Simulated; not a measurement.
**AlFH3Si (doublet): density, localisation and related maps**

The calculation's input:

```
crystal:
  periodic: [false, false, false]
  atoms:
    - {symbol: F, position_ang: [0.279823, -1.932644, -0.329856]}
    - {symbol: Si, position_ang: [-1.469935, -0.479565, 0.203124]}
    - {symbol: Al, position_ang: [0.047010, 1.445220, 0.198064]}
    - {symbol: H, position_ang: [-0.183952, -2.735217, -0.360355]}
    - {symbol: H, position_ang: [1.607344, 1.305983, -0.108843]}
    - {symbol: H, position_ang: [-0.544572, 2.895399, 0.513260]}
basis:
  gaussian: {orbitals: def2-TZVPP}
magnetization: {spin_polarized: true, initial_magnetization: 1}
hamiltonian: {xc: pbe0, dispersion: d4}
output: {orbitals: {seedname: orbitals}}
```

Run with:

```sh
dft run in.yaml --threads 2 --pin off --events-out ev --progress --plain --max-ram 4352MiB
```

Geometry: PBE0-D4/def2-TZVP; at this geometry the atoms fall into two loosely joined parts.

Method: UKS PBE0-D4/def2-TZVPP.

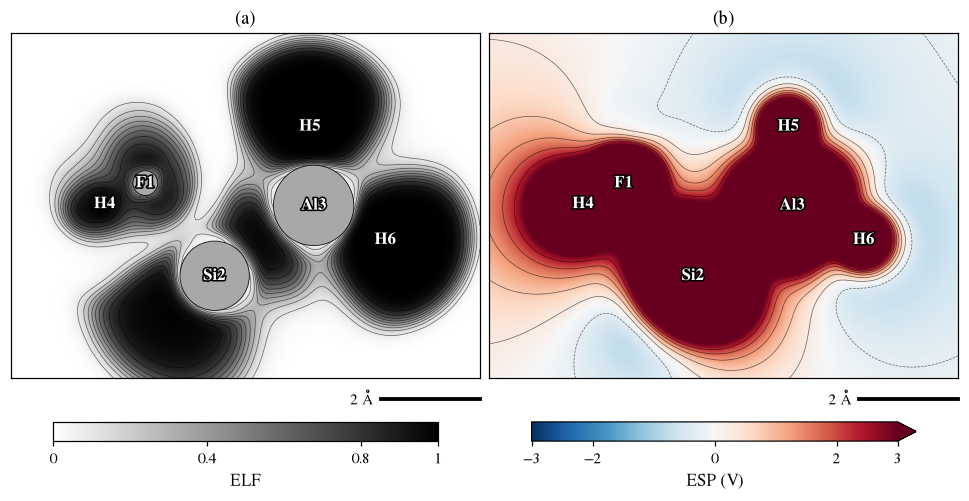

Figure 1. (a) ELF; (b) electrostatic potential on the molecular plane. Grey discs cover the atomic cores in the ELF map.

> What do the fields say about this system?

The plane passes through F, Si, Al and H nuclei.
Al–Si (2.45 Å): the ELF peaks at about 0.95 between the atoms: a covalent bond.
F–H (0.93 Å): the ELF climbs to about 1 towards the hydrogen, as it does in any bond to H; a covalent bond by its length.
Al–H (1.60 Å): the ELF climbs to about 1 towards the hydrogen.
The ELF also peaks beside Si2 and F1, away from the bonds: non-bonding electrons, paired or unpaired.
In this plane, outside the dense part of the molecule, the potential is most negative (−0.7 V) near Si2.

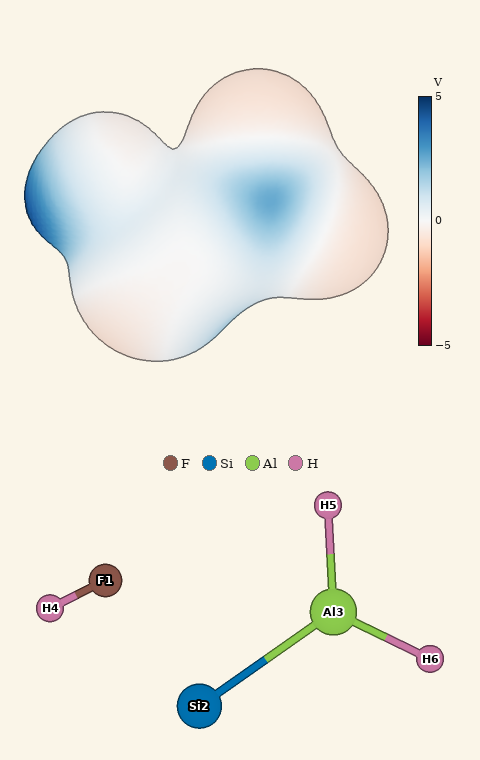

Figure 2. The molecular electrostatic potential painted on the density surface at 0.002 e/bohr³, seen across its widest extent; the colour scale runs from red (negative) to blue (positive). The bare structure is drawn below in the same view.

> Where is the surface potential most negative and most positive?

The most negative region (about −0.7 V) lies over Si2, H5 and H6, the most positive (about +4.4 V) over H4.

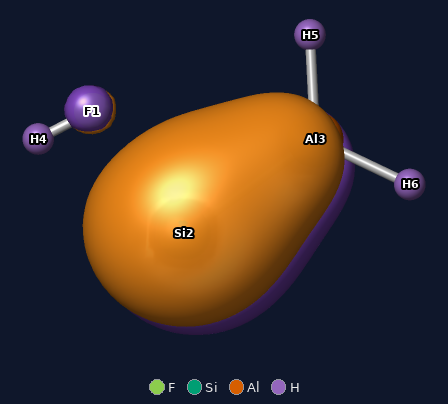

Figure 3. The HOMO (α) at ±0.08 Å⁻³ᐟ² (orange and purple are the two phases), seen across its widest extent.

> Where does this orbital lie, and at what energy?

It lies mainly on Si2 (about 75 %) and Al3 (about 20 %); it changes sign across the molecular plane (π type). Its energy is −5.65 eV.

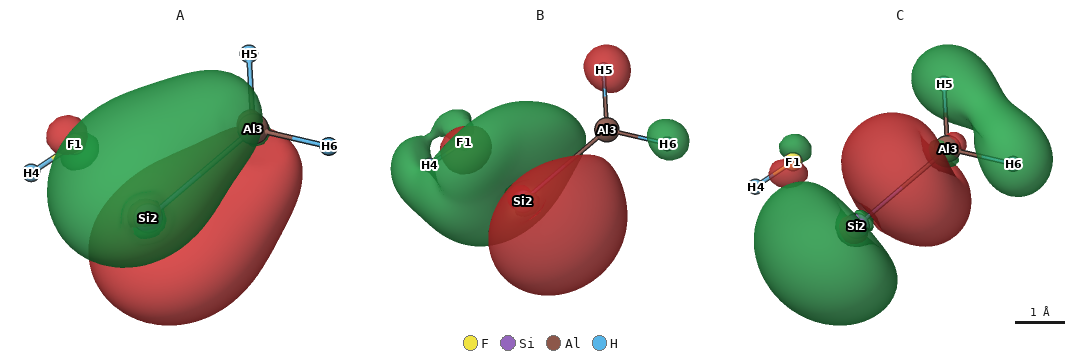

Figure 4. Three frontier orbitals at ±0.08 Å⁻³ᐟ² (green and red are the two phases), in no order.

> Which picture is the HOMO−1, the HOMO and the LUMO? All are α orbitals.

C is the HOMO−1 (α) (−6.08 eV). By Hirshfeld shares it lies mainly on Si2 (about 65 %) and Al3 (about 25 %); it is symmetric in the molecular plane (an in-plane orbital: σ, lone-pair or in-plane π type). A is the HOMO (α) (−5.65 eV). By Hirshfeld shares it lies mainly on Si2 (about 75 %) and Al3 (about 20 %); it changes sign across the molecular plane (π type). B is the LUMO (α) (−2.47 eV). Its weight (Hirshfeld) is mainly on Si2 (about 70 %) and F1 (about 10 %); it is symmetric in the molecular plane (an in-plane orbital: σ, lone-pair or in-plane π type).

> What is the gap between the highest occupied and lowest empty α orbitals?

3.18 eV between the orbital energies.

Run time: the PBE0-D4/def2-TZVPP run behind this (6 atoms in its input) took 14 s (wall time) on 2 threads of Intel Xeon at 2.5 GHz. The host was shared, and the program was a development build.
